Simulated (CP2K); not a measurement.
# Thiirane: bond lengths and angles

Thiirane (C₂H₄S), its geometry optimised with PBE in CP2K. Hydrogen atoms carry no label.

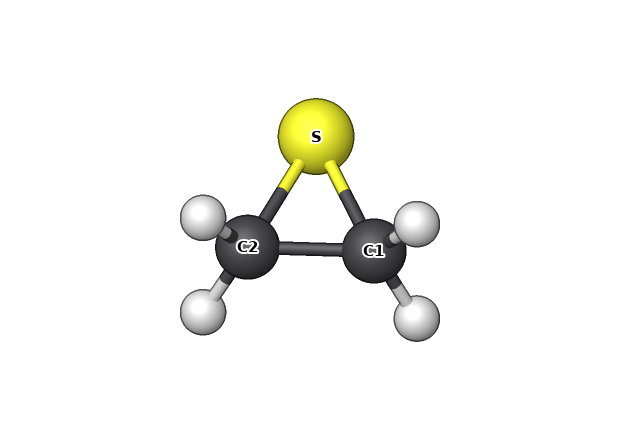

Among the bonds without hydrogen the shortest is a C–C bond with 1.490 Å, the longest a C–S bond with 1.821 Å.

```
 bond  length (Å)
C1–C2       1.490
 C1–S       1.821
 C2–S       1.820
```

| angle | degrees |
| --- | --- |
| C2–C1–S | 65.8 |
| C1–C2–S | 65.9 |
| C1–S–C2 | 48.3 |

Run time: 34 s on 2 threads of Arm Neoverse V1, shared host (CP2K, relaxation, PBE, C2H4S, 7 atoms, basis TZV2P-MOLOPT).
